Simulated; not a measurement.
# GdGe7: what a guessed cell relaxes into, part 2 of 3

Aim: relax a trial structure of GdGe7 and see where it ends.

DFT PBE, scalar-relativistic, plane waves, PAW.

### 3 Rough relaxation on the coarse mesh

Edit input.yaml of step 2 so:

```diff
@@ -30 +30,6 @@
   spin_polarized: true
+relax:
+  adjacent_minimum: "off"
+  f_tol: 0.04
+  max_steps: 70
+  cell: { stress_tol: 0.4 }
```

The run is started by

```bash
$ dft run input.yaml --threads 1 --pin off --max-ram 2560MiB --backend cpu --events-out ev --progress --plain --runs-dir out
```

What it wrote:

```text
Warning: RAYON_NUM_THREADS=1 ignored (pool sized by the plan → 1); use --threads N
Gd: projections on atomic orbitals take those of the free atom [Kr 4d10] 4f7 5s2 5p6 5d1 6s2, of charge +0.00 (hamiltonian.pseudopotentials.projection_atoms); the dataset's partial waves leave at most 2.5e-4 of an orbital's norm unspanned inside its sphere
Engine: dft, x86_64-unknown-linux-gnu
Pseudopotentials: kind: paw
Pseudopotential: Gd, paw, valence charge 18, recommended cutoff 420 eV (normal), Gd.paw
Pseudopotential: Ge, paw, valence charge 14, recommended cutoff 420 eV (normal), Ge.paw
Functional definition: PBE
  parameter kappa = 0.804
  parameter beta = 0.06672455060314922
  exchange = pbe_x(kappa = kappa, mu = beta*pi^2/3)
  correlation = pbe_c(beta = beta)
Crystal: 8 atoms, lattice volume = 167.920 Å³
Basis set: ecut = 420 eV, 3239 PW (Γ), exchange–correlation on 80×80×80 points (8 copies of the dense FFT grid, shifted against one another)
Bands: 74, of which v1, the nominal top of the filled ones, is band 58 counted from 1 (57 counted from 0)
Symmetry: 48 space group operations
Space group: Pm-3m (ITA 221), of the structure as read, at distance tolerance 5.5e-5 Å
Magnetic group: BNS 221.92 (UNI 1594), of the structure as read, at distance tolerance 5.5e-5 Å
k-points: 10 of 64
Non-local potential: Gd, projectors of the file, l = 0: 3, l = 1: 2, l = 2: 2, l = 3: 3
Non-local potential: Ge, projectors of the file, l = 0: 2, l = 1: 2, l = 2: 3, l = 3: 1
PAW form: soft (Blöchl's): semilocal exchange-correlation on the pseudo side does not see the compensation charge
PAW one-centre angular grid: Gd, 590 points (default); XC on 64 Gauss nodes
PAW one-centre angular grid: Ge, 590 points (default); XC on 64 Gauss nodes
Initial density: superposition of atomic densities (chi_scale 0.1, normalization cell, long waves kept (reshape's long-wave potential 0.01 eV rms))
Starting moments: Σ|m| = 7 μB on 1 of 8 sites
Initial wavefunctions: pseudopotential atomic-orbital guess
Functional: x = pbe(κ = 0.804, μ = 0.2195149727645171), c = pbe(β = 0.06672455060314922)
SCF iter   1: F=—  HF=-39368.121622 eV  |F-HF|=—  |Δ(HF+E_count)|=         —  Δρ=3.61e-1 (↑1.19e-1 ↓3.61e-1)  dr2=4.62e2  dr2_m=2.72e1  M=0.256 μB ∫|m|=0.320 μB  β_m=0.02  ethr=3.10e-3  ⟨swp⟩=6.0  Hψ=5534  notcnv=0
Mixer restart at iter 1: flushing history
preconditioner: auto → Kerker (q_TF=auto, 2.565 Å⁻¹)  [metal: Δε(μ)=0.082 eV  Ē_g=21.093 eV  σ=0.100 eV  W_gap=0.41  n_scr=56 (ndim 8)  ℏωp=30.6 eV  f_vac=0.020  D(μ)=2.43/eV (n_scr^D=18)]
spin=Collinear: Kerker preconditioning applied to the charge; magnetization (m = ρ↑ − ρ↓) channel mixes plain (no charge-response kernel on spin).
SCF iter   2: F=—  HF=-39356.952451 eV  |F-HF|=—  |Δ(HF+E_count)|=    1.12e1  Δρ=2.97e-1 (↑1.12e-1 ↓2.97e-1)  dr2=3.39e2  dr2_m=1.71e1  M=0.767 μB ∫|m|=1.041 μB  β_m=0.03  ethr=3.10e-3  ⟨swp⟩=2.1  Hψ=2297  notcnv=0  defer=146
Mixer restart at iter 2: flushing history
SCF iter   3: F=—  HF=-39353.858058 eV  |F-HF|=—  |Δ(HF+E_count)|=    3.09e0  Δρ=1.14e-1 (↑1.03e-1 ↓1.14e-1)  dr2=3.47e0  dr2_m=1.73e1  M=7.041 μB ∫|m|=7.141 μB  β_m=0.33  ethr=3.10e-3  ⟨swp⟩=2.6  Hψ=2145  notcnv=0  defer=138
Mixer restart at iter 3: flushing history
SCF iter   4: F=—  HF=-39353.365443 eV  |F-HF|=—  |Δ(HF+E_count)|=   4.93e-1  Δρ=7.25e-2 (↑7.25e-2 ↓4.73e-2)  dr2=5.27e0  dr2_m=4.63e0  M=6.142 μB ∫|m|=6.330 μB  β_m=0.03  ethr=2.99e-3  ⟨swp⟩=2.5  Hψ=3122  notcnv=0  defer=90
Mixer restart at iter 4: flushing history
SCF iter   5: F=—  HF=-39353.420912 eV  |F-HF|=—  |Δ(HF+E_count)|=   5.55e-2  Δρ=7.07e-2 (↑7.07e-2 ↓5.54e-2)  dr2=3.68e0  dr2_m=5.39e0  M=6.414 μB ∫|m|=6.555 μB  β_m=0.23  ethr=2.99e-3  ⟨swp⟩=1.0  Hψ=1380  notcnv=0  defer=90
Mixer restart at iter 5: flushing history
SCF iter   6: F=—  HF=-39353.325697 eV  |F-HF|=—  |Δ(HF+E_count)|=   9.52e-2  Δρ=5.87e-2 (↑5.87e-2 ↓5.85e-2)  dr2=2.60e0  dr2_m=4.70e0  M=6.717 μB ∫|m|=6.824 μB  β_m=0.42  ethr=2.99e-3  ⟨swp⟩=1.2  Hψ=1388  notcnv=0  defer=90
Mixer restart at iter 6: flushing history
SCF iter   7: F=—  HF=-39352.933600 eV  |F-HF|=—  |Δ(HF+E_count)|=   3.92e-1  Δρ=3.88e-2 (↑3.88e-2 ↓3.11e-2)  dr2=2.45e0  dr2_m=1.38e0  M=6.500 μB ∫|m|=6.611 μB  β_m=0.04  ethr=2.25e-3  ⟨swp⟩=2.0  Hψ=1800  notcnv=0  defer=90
Mixer restart at iter 7: flushing history
SCF iter   8: F=—  HF=-39352.946211 eV  |F-HF|=—  |Δ(HF+E_count)|=   1.26e-2  Δρ=3.77e-2 (↑3.77e-2 ↓3.19e-2)  dr2=2.30e0  dr2_m=1.39e0  M=6.543 μB ∫|m|=6.652 μB  β_m=0.10  ethr=2.11e-3  ⟨swp⟩=1.0  Hψ=1547  notcnv=0  defer=94
Mixer restart at iter 8: flushing history
SCF iter   9: F=—  HF=-39352.968940 eV  |F-HF|=—  |Δ(HF+E_count)|=   2.27e-2  Δρ=3.51e-2 (↑3.51e-2 ↓3.28e-2)  dr2=2.11e0  dr2_m=1.34e0  M=6.611 μB ∫|m|=6.718 μB  β_m=1.00  ethr=1.99e-3  ⟨swp⟩=1.0  Hψ=1380  notcnv=0  defer=95
SCF iter  10: F=—  HF=-39353.335913 eV  |F-HF|=—  |Δ(HF+E_count)|=   3.67e-1  Δρ=5.40e-2 (↑1.51e-2 ↓5.40e-2)  dr2=8.50e0  dr2_m=7.30e-1  M=5.701 μB ∫|m|=5.779 μB  β_m=0.30  ethr=1.82e-3  ⟨swp⟩=2.0  Hψ=2280  notcnv=0  defer=95
SCF iter  11: F=—  HF=-39354.352236 eV  |F-HF|=—  |Δ(HF+E_count)|=    1.02e0  Δρ=5.39e-2 (↑1.79e-2 ↓5.39e-2)  dr2=3.13e0  dr2_m=1.95e0  M=7.326 μB ∫|m|=7.363 μB  β_m=1.00  ethr=1.82e-3  ⟨swp⟩=2.3  Hψ=3038  notcnv=0  defer=107
SCF iter  12: F=—  HF=-39354.089400 eV  |F-HF|=—  |Δ(HF+E_count)|=   2.63e-1  Δρ=2.22e-2 (↑1.72e-2 ↓2.22e-2)  dr2=3.33e0  dr2_m=1.10e-2  M=7.569 μB ∫|m|=7.583 μB  β_m=1.00  ethr=1.82e-3  ⟨swp⟩=1.6  Hψ=2223  notcnv=0  defer=114
SCF iter  13: F=—  HF=-39354.759156 eV  |F-HF|=—  |Δ(HF+E_count)|=   6.70e-1  Δρ=1.72e-2 (↑1.72e-2 ↓1.68e-2)  dr2=2.44e0  dr2_m=7.01e-4  M=7.706 μB ∫|m|=7.716 μB  β_m=0.30  ethr=1.82e-3  ⟨swp⟩=2.0  Hψ=1617  notcnv=0  defer=108
Mixer restart at iter 13: flushing history
spin-set hold released at iteration 13 (site moments contracting): the magnetisation degrees of freedom join the quasi-Newton model from the next iteration; the mixer history was flushed
SCF iter  14: F=—  HF=-39355.813954 eV  |F-HF|=—  |Δ(HF+E_count)|=    1.05e0  Δρ=1.44e-1 (↑1.26e-2 ↓1.44e-1)  dr2=3.75e1  dr2_m=8.99e0  M=4.778 μB ∫|m|=4.901 μB  β_m=0.12  ethr=1.82e-3  ⟨swp⟩=3.1  Hψ=2541  notcnv=0  defer=108  recentre
SCF iter  15: F=—  HF=-39354.934584 eV  |F-HF|=—  |Δ(HF+E_count)|=   8.79e-1  Δρ=1.84e-2 (↑1.46e-2 ↓1.84e-2)  dr2=2.30e0  dr2_m=6.49e-3  M=7.698 μB ∫|m|=7.709 μB  β_m=0.02  ethr=1.82e-3  ⟨swp⟩=3.1  Hψ=2460  notcnv=0  defer=111
SCF iter  16: F=—  HF=-39354.879548 eV  |F-HF|=—  |Δ(HF+E_count)|=   5.50e-2  Δρ=1.50e-2 (↑1.26e-2 ↓1.50e-2)  dr2=1.64e0  dr2_m=2.83e-3  M=7.629 μB ∫|m|=7.647 μB  β_m=0.04  ethr=1.82e-3  ⟨swp⟩=1.6  Hψ=1738  notcnv=0  defer=107
SCF iter  17: F=—  HF=-39355.329252 eV  |F-HF|=—  |Δ(HF+E_count)|=   4.50e-1  Δρ=2.44e-2 (↑1.03e-2 ↓2.44e-2)  dr2=2.54e0  dr2_m=8.02e-2  M=7.700 μB ∫|m|=7.708 μB  β_m=0.07  ethr=1.41e-3  ⟨swp⟩=2.4  Hψ=1662  notcnv=0  defer=107
SCF iter  18: F=—  HF=-39355.499731 eV  |F-HF|=—  |Δ(HF+E_count)|=   1.70e-1  Δρ=3.15e-2 (↑2.59e-3 ↓3.15e-2)  dr2=2.30e0  dr2_m=3.53e-1  M=7.685 μB ∫|m|=7.692 μB  β_m=0.05  ethr=1.41e-3  ⟨swp⟩=1.5  Hψ=2157  notcnv=0  defer=107
SCF iter  19: F=—  HF=-39355.456684 eV  |F-HF|=—  |Δ(HF+E_count)|=   4.30e-2  Δρ=3.10e-2 (↑2.23e-3 ↓3.10e-2)  dr2=2.16e0  dr2_m=3.56e-1  M=7.679 μB ∫|m|=7.687 μB  β_m=0.03  ethr=1.41e-3  ⟨swp⟩=1.5  Hψ=1437  notcnv=0  defer=107
SCF iter  20: F=—  HF=-39355.435480 eV  |F-HF|=—  |Δ(HF+E_count)|=   2.12e-2  Δρ=3.04e-2 (↑2.15e-3 ↓3.04e-2)  dr2=2.07e0  dr2_m=3.45e-1  M=7.674 μB ∫|m|=7.683 μB  β_m=0.01  ethr=1.41e-3  ⟨swp⟩=1.5  Hψ=1427  notcnv=0  defer=107
SCF iter  21: F=—  HF=-39355.435917 eV  |F-HF|=—  |Δ(HF+E_count)|=   4.37e-4  Δρ=3.26e-2 (↑2.18e-3 ↓3.26e-2)  dr2=2.16e0  dr2_m=4.31e-1  M=7.677 μB ∫|m|=7.685 μB  β_m=0.00  ethr=1.41e-3  ⟨swp⟩=1.0  Hψ=1358  notcnv=0  defer=107
SCF iter  22: F=—  HF=-39355.371136 eV  |F-HF|=—  |Δ(HF+E_count)|=   6.48e-2  Δρ=2.87e-2 (↑2.48e-3 ↓2.87e-2)  dr2=1.76e0  dr2_m=3.40e-1  M=7.656 μB ∫|m|=7.666 μB  β_m=0.01  ethr=1.41e-3  ⟨swp⟩=1.6  Hψ=1450  notcnv=0  defer=107
SCF iter  23: F=—  HF=-39355.303389 eV  |F-HF|=—  |Δ(HF+E_count)|=   6.77e-2  Δρ=3.37e-2 (↑2.58e-3 ↓3.37e-2)  dr2=1.95e0  dr2_m=4.68e-1  M=6.407 μB ∫|m|=6.566 μB  β_m=0.02  ethr=1.41e-3  ⟨swp⟩=2.0  Hψ=1677  notcnv=0  defer=109
SCF iter  24: F=—  HF=-39355.261948 eV  |F-HF|=—  |Δ(HF+E_count)|=   4.14e-2  Δρ=8.80e-3 (↑1.06e-3 ↓8.80e-3)  dr2=1.97e-1  dr2_m=2.73e-2  M=7.244 μB ∫|m|=7.302 μB  β_m=0.02  ethr=1.41e-3  ⟨swp⟩=1.4  Hψ=1394  notcnv=0  defer=108
SCF iter  25: F=—  HF=-39355.258427 eV  |F-HF|=—  |Δ(HF+E_count)|=   3.52e-3  Δρ=2.50e-3 (↑9.24e-4 ↓2.50e-3)  dr2=4.33e-3  dr2_m=3.15e-3  M=7.036 μB ∫|m|=7.115 μB  β_m=0.02  ethr=1.70e-4  ⟨swp⟩=1.6  Hψ=1697  notcnv=0  defer=86
SCF iter  26: F=—  HF=-39355.264403 eV  |F-HF|=—  |Δ(HF+E_count)|=   5.98e-3  Δρ=1.14e-2 (↑1.18e-3 ↓1.14e-2)  dr2=1.97e-1  dr2_m=5.62e-2  M=6.835 μB ∫|m|=6.939 μB  β_m=0.02  ethr=3.73e-6  ⟨swp⟩=2.0  Hψ=2135  notcnv=0  defer=86
SCF iter  27: F=—  HF=-39355.275746 eV  |F-HF|=—  |Δ(HF+E_count)|=   1.13e-2  Δρ=1.91e-2 (↑1.56e-3 ↓1.91e-2)  dr2=6.21e-1  dr2_m=1.53e-1  M=6.671 μB ∫|m|=6.801 μB  β_m=0.03  ethr=3.73e-6  ⟨swp⟩=2.0  Hψ=1658  notcnv=0  defer=86  recentre
SCF iter  28: F=—  HF=-39355.267194 eV  |F-HF|=—  |Δ(HF+E_count)|=   8.55e-3  Δρ=1.13e-2 (↑1.05e-3 ↓1.13e-2)  dr2=2.19e-1  dr2_m=5.23e-2  M=6.822 μB ∫|m|=6.928 μB  β_m=0.04  ethr=3.73e-6  ⟨swp⟩=1.9  Hψ=1989  notcnv=0  defer=86
SCF iter  29: F=—  HF=-39355.260408 eV  |F-HF|=—  |Δ(HF+E_count)|=   6.79e-3  Δρ=1.73e-3 (↑7.88e-4 ↓1.73e-3)  dr2=3.53e-3  dr2_m=1.30e-3  M=7.051 μB ∫|m|=7.127 μB  β_m=0.40  ethr=3.73e-6  ⟨swp⟩=2.0  Hψ=2606  notcnv=0  defer=86
SCF iter  30: F=—  HF=-39355.262203 eV  |F-HF|=—  |Δ(HF+E_count)|=   1.79e-3  Δρ=5.59e-3 (↑3.97e-4 ↓5.59e-3)  dr2=5.27e-2  dr2_m=1.16e-2  M=6.937 μB ∫|m|=7.023 μB  β_m=0.49  ethr=3.04e-6  ⟨swp⟩=2.0  Hψ=2731  notcnv=0  defer=86  recentre
SCF iter  31: F=—  HF=-39355.263749 eV  |F-HF|=—  |Δ(HF+E_count)|=   1.55e-3  Δρ=3.14e-3 (↑3.75e-4 ↓3.14e-3)  dr2=1.93e-2  dr2_m=3.18e-3  M=6.976 μB ∫|m|=7.056 μB  β_m=0.85  ethr=3.04e-6  ⟨swp⟩=2.0  Hψ=2192  notcnv=0  defer=86
SCF iter  32: F=—  HF=-39355.264870 eV  |F-HF|=—  |Δ(HF+E_count)|=   1.12e-3  Δρ=1.86e-3 (↑2.01e-4 ↓1.86e-3)  dr2=7.20e-3  dr2_m=1.24e-3  M=6.988 μB ∫|m|=7.066 μB  β_m=0.68  ethr=3.04e-6  ⟨swp⟩=2.0  Hψ=2424  notcnv=0  defer=86
SCF iter  33: F=—  HF=-39355.264620 eV  |F-HF|=—  |Δ(HF+E_count)|=   2.50e-4  Δρ=1.40e-4 (↑5.01e-5 ↓1.40e-4)  dr2=3.82e-5  dr2_m=6.25e-6  M=7.026 μB ∫|m|=7.100 μB  β_m=0.68  ethr=3.04e-6  ⟨swp⟩=1.0  Hψ=1543  notcnv=0  defer=86
SCF iter  34: F=—  HF=-39355.264606 eV  |F-HF|=—  |Δ(HF+E_count)|=   1.40e-5  Δρ=1.30e-4 (↑2.51e-5 ↓1.30e-4)  dr2=3.67e-5  dr2_m=5.73e-6  M=7.026 μB ∫|m|=7.100 μB  β_m=0.84  ethr=3.30e-8  ⟨swp⟩=2.0  Hψ=2507  notcnv=0  defer=93
SCF iter  35: F=—  HF=-39355.264609 eV  |F-HF|=—  |Δ(HF+E_count)|=   3.23e-6  Δρ=1.73e-4 (↑1.85e-5 ↓1.73e-4)  dr2=6.27e-5  dr2_m=1.10e-5  M=7.025 μB ∫|m|=7.099 μB  β_m=0.74  ethr=3.16e-8  ⟨swp⟩=1.1  Hψ=1378  notcnv=0  defer=93
SCF iter  36: F=—  HF=-39355.264610 eV  |F-HF|=—  |Δ(HF+E_count)|=   3.85e-7  Δρ=1.69e-4 (↑1.48e-5 ↓1.69e-4)  dr2=5.57e-5  dr2_m=1.08e-5  M=7.032 μB ∫|m|=7.105 μB  β_m=0.87  ethr=3.16e-8  ⟨swp⟩=1.8  Hψ=1452  notcnv=0  defer=93
SCF iter  37: F=—  HF=-39355.264610 eV  |F-HF|=—  |Δ(HF+E_count)|=   3.36e-7  Δρ=1.66e-4 (↑1.44e-5 ↓1.66e-4)  dr2=5.60e-5  dr2_m=1.02e-5  M=7.032 μB ∫|m|=7.105 μB  β_m=0.93  ethr=3.16e-8  ⟨swp⟩=1.0  Hψ=1377  notcnv=0  defer=93
SCF iter  38: F=—  HF=-39355.264609 eV  |F-HF|=—  |Δ(HF+E_count)|=   1.47e-6  Δρ=3.02e-5 (↑2.87e-6 ↓3.02e-5)  dr2=1.83e-6  dr2_m=3.40e-7  M=7.029 μB ∫|m|=7.102 μB  β_m=0.97  ethr=3.16e-8  ⟨swp⟩=1.0  Hψ=1377  notcnv=0  defer=93
SCF iter  39: F=—  HF=-39355.264609 eV  |F-HF|=—  |Δ(HF+E_count)|=   3.36e-8  Δρ=8.21e-6 (↑8.66e-7 ↓8.21e-6)  dr2=1.47e-7  dr2_m=2.32e-8  M=7.028 μB ∫|m|=7.102 μB  β_m=0.81  ethr=1.57e-9  ⟨swp⟩=1.0  Hψ=1377  notcnv=0  defer=93
SCF iter  40: F=-39355.264609 eV  HF=-39355.264609 eV  |F-HF|=1.66e-9  |Δ(HF+E_count)|=   3.48e-9  Δρ=5.69e-7 (↑3.15e-7 ↓5.69e-7)  dr2=1.44e-9  dr2_m=3.55e-11  M=7.028 μB ∫|m|=7.102 μB  ethr=8.62e-11  ⟨swp⟩=9.8  Hψ=4973  notcnv=0
the search or the solves at the SCF's close seem to have found levels that the self-consistency loop had missed (the run counts 1). By its estimate they hold under 1e-12 electrons; where the run keeps them, the occupations were computed again with them
SCF 1 converged in 40 iterations: F = -39355.264609 eV  dr2 = 1.44e-9
relax step   1: F+E_penalty+E_count = -39355.26460861 eV  Δ(F+E_penalty+E_count) = +0.000e0 eV  max|allowed force component| = 3.644e0 eV/Å  Δτ_max = 0.0000 Å  P = +98.254 GPa  Ω = 167.920 Å³  (40 SCF iters, dr2 threshold 1.00e-7 eV, accepted)
[... 24 lines left out ...]
relax step   2: F+E_penalty+E_count = -39367.87746562 eV  Δ(F+E_penalty+E_count) = -1.261e1 eV  max|allowed force component| = 3.950e-1 eV/Å  Δτ_max = 0.0157 Å  P = +59.822 GPa  Ω = 193.708 Å³  energy of the carried Pulay correction = -1.082e-2 eV  (15 SCF iters, dr2 threshold 8.00e-7 eV, accepted)
[... 82 lines left out ...]
relax step   5: F+E_penalty+E_count = -39382.97188986 eV  Δ(F+E_penalty+E_count) = -2.051e0 eV  max|allowed force component| = 1.973e-2 eV/Å  Δτ_max = 0.0022 Å  P = +2.809 GPa  Ω = 286.567 Å³  energy of the carried Pulay correction = -3.975e-2 eV  (18 SCF iters, dr2 threshold 8.00e-7 eV, accepted)
[... 131 lines left out ...]
relax step  10: F+E_penalty+E_count = -39386.54254997 eV  Δ(F+E_penalty+E_count) = -4.834e-2 eV  max|allowed force component| = 6.425e-2 eV/Å  Δτ_max = 0.0028 Å  P = +0.242 GPa  Ω = 369.634 Å³  energy of the carried Pulay correction = -2.259e-2 eV  (20 SCF iters, dr2 threshold 8.00e-7 eV, accepted)
[... 52 lines left out ...]
relax step  12: F+E_penalty+E_count = -39386.58453081 eV  Δ(F+E_penalty+E_count) = -3.926e-2 eV  max|allowed force component| = 3.648e-3 eV/Å  Δτ_max = 0.0000 Å  P = +0.201 GPa  Ω = 373.758 Å³  stress off target by 2.01e-1 GPa  SCF on the basis re-selected at this cell (its energy is not comparable with the rows above)  (20 SCF iters)
[... 1 line left out ...]
SCF converged after 20 iterations
Magnetization: 6.4862 μB (61.2431 up, 54.7569 down)
Absolute magnetization: 7.5967 μB (∫|ρ↑−ρ↓|, with the PAW one-centre terms)
Spin contamination: 0.5143 ħ² per cell (⟨S²⟩ above its minimum at these occupations)
Per-site moments (μB) at R_I (Å): [(6.9199723243272855, 2.1530247118496533), (-0.026002321813155458, 0.9403189470936656), (-0.026002321813155323, 0.9403189470936656), (-0.02600232181315584, 0.9403189470936656), (-0.02600232181315599, 0.9403189470936656), (-0.026002321813155507, 0.9403189470936656), (-0.026002321813155753, 0.9403189470936656), (-0.0019514909796544766, 1.0155163792672068)]
Free energy (F): -39386.584531 eV
Harris-Foulkes:  -39386.584531 eV  (|F-HF|=1.19e-9)
Internal energy: -39386.503816 eV  (E = F + TS)
E sigma→0 (E₀):  -39386.544173 eV
Entropy (-TS):   -0.080715 eV (-10.089 meV/atom)
Fermi energy:    2.902212 eV
--- Per-component energies (eV) ---
  E_band       = -1780.413554
  E_kinetic    = 1143.494536
  E_local      = -27434.216538  (includes V_loc(G=0)·N_el)
  E_nonlocal   = 3237.679018
  E_hartree    = 12115.962383
  E_xc         = -741.600379
  E_vxc        = -676.960152  (∫ρ·V_xc dr)
  E_paw        = -20586.811605  (= ΣΔE_a)
  E_vpaw       = -2282.337729  (= ΣTr[D̂ρ^β])
  E_aug_tail   = 0.002269  (compensation charges beyond the density's cutoff)
  E_ewald      = -7121.013499
  E_smearing   = -0.080715  (= −TS)
  E_closure    = -0.000000  (closes the sum)
  Σ components = -39386.584531   (vs F -39386.584531, Δ=0.00e0)
--- Forces (eV/Å), atoms counted from 1 ---
  atom   1  Gd    -0.00000000     0.00000000     0.00000000
  atom   2  Ge    -0.00364843    -0.00000000    -0.00000000
  atom   3  Ge     0.00364843     0.00000000     0.00000000
  atom   4  Ge     0.00000000    -0.00364843    -0.00000000
  atom   5  Ge    -0.00000000     0.00364843     0.00000000
  atom   6  Ge    -0.00000000    -0.00000000    -0.00364843
  atom   7  Ge     0.00000000     0.00000000     0.00364843
  atom   8  Ge     0.00000000     0.00000000     0.00000000
  max |Σ_I F_I| component: 9.54e-18 eV/Å
--- Stress (GPa, compression-positive) ---
        0.201176       0.000000       0.000000
        0.000000       0.201176       0.000000
        0.000000       0.000000       0.201176
  P = ⅓ Tr σ = 0.2012 GPa (2.012 kbar)
--- Band table (eV; the first three rows and the last of 20) ---
[... 4 lines left out ...]
--- Relaxed structure (10 steps of the walk, 10 accepted, 2 SCFs on fresh bases) ---
  F+E_penalty+E_count = -39386.58453081 eV   max|allowed force component| = 3.648e-3 eV/Å   (the final SCF, on the basis selected at the relaxed cell)
  cell:  # Å, volume = 373.7578 Å³
    - [7.203276862128677, 1.3381200759440483e-33, 5.649394503535892e-33]
    - [2.108492053698942e-33, 7.2032768621286785, 6.4197664812907865e-34]
    - [-2.567906592516312e-34, 7.703719777548943e-34, 7.203276862128677]
  atoms:
    - { symbol: Gd, position: [0.5, 0.49999999999999994, 0.5] }
    - { symbol: Ge, position: [0.6582308390677203, 4.225204040367912e-19, 5.895633544699415e-20] }
    - { symbol: Ge, position: [0.3417691609322797, 4.225204040367914e-19, 5.895633544699414e-20] }
    - { symbol: Ge, position: [4.2988994596766557e-19, 0.6582308390677201, 5.895633544699414e-20] }
    - { symbol: Ge, position: [4.298899459676655e-19, 0.3417691609322796, 5.895633544699417e-20] }
    - { symbol: Ge, position: [4.2988994596766543e-19, 4.2252040403679124e-19, 0.6582308390677203] }
    - { symbol: Ge, position: [4.298899459676654e-19, 4.2252040403679124e-19, 0.3417691609322797] }
    - { symbol: Ge, position: [4.298899459676664e-19, 4.225204040367913e-19, 5.895633544699407e-20] }
--- Löwdin populations: 8 sites ---
  site symbol       q [e]    m [muB]
     0     Gd     17.0272     7.0880
     1     Ge     14.1214    -0.1007
     2     Ge     14.1214    -0.1007
     3     Ge     14.1214    -0.1007
     4     Ge     14.1214    -0.1007
     5     Ge     14.1214    -0.1007
     6     Ge     14.1214    -0.1007
     7     Ge     13.9633     0.0020
  spilling = 0.002425 (of n_electrons = 116.000000)
```

Run time: 11 min. Hardware: 1 thread of Intel Xeon at 2.70GHz, shared host; peak memory 0.95 GiB.

The steps of the relaxation:

| step | energy from step 1 (eV/cell) | largest force component (eV/Å) | pressure (GPa) | volume (Å³) |
| --- | --- | --- | --- | --- |
| 1 | 0.0000 | 3.6444 | 98.25 | 167.92 |
| 2 | -12.6129 | 0.3950 | 59.82 | 193.71 |
| 3 | -20.7708 | 0.1869 | 34.71 | 221.99 |
| 4 | -25.6567 | 0.0969 | 17.12 | 252.91 |
| 5 | -27.7073 | 0.0197 | 2.81 | 286.57 |
| 6 | -27.7661 | 0.0282 | -0.28 | 294.25 |
| 7 | -29.5533 | 0.0492 | 8.72 | 294.25 |
| 8 | -30.5222 | 0.0569 | 5.12 | 317.09 |
| 9 | -31.2296 | 0.1102 | 1.07 | 357.15 |
| 10 | -31.2779 | 0.0643 | 0.24 | 369.63 |
| 11 | -31.2807 | 0.0052 | 0.01 | 373.76 |
| 12 | -31.3199 | 0.0036 | 0.20 | 373.76 |

Step 1 is the start. Steps 7, 12 each repeat the geometry before them on a plane-wave basis chosen anew, so the energy can jump there without any move.

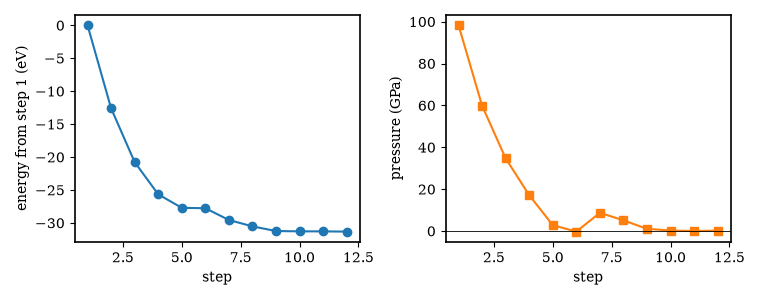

Energy and pressure along the relaxation.

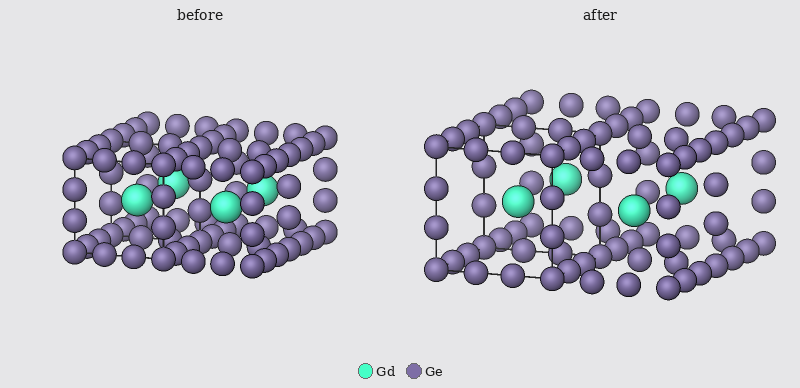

The structure before (left) and after (right) the relaxation, drawn at the same scale.

|  | before | after | change |
| --- | --- | --- | --- |
| a (Å) | 5.517 | 7.203 | +30.6 % |
| b (Å) | 5.517 | 7.203 | +30.6 % |
| c (Å) | 5.517 | 7.203 | +30.6 % |
| volume (Å³/atom) | 20.99 | 46.72 | +122.6 % |
| shortest distance (Å) | 1.815 | 2.280 | +25.6 % |
| space group (0.01 Å) | Pm-3m | Pm-3m | same |

Forces and stress were held to the start's 48 operations: a distortion of lower symmetry was not tested.

By site:

```csv
atom,moment in the atom's sphere (μB),Löwdin electrons
Gd1,6.92,17.03
Ge2,-0.03,14.12
Ge3,-0.03,14.12
Ge4,-0.03,14.12
Ge5,-0.03,14.12
Ge6,-0.03,14.12
Ge7,-0.03,14.12
Ge8,0.00,13.96
```

The Löwdin counts miss 0.28 of the 116 electrons, which the atomic orbitals do not span, so they are no charges.

(Continued in part 3 of 3.)
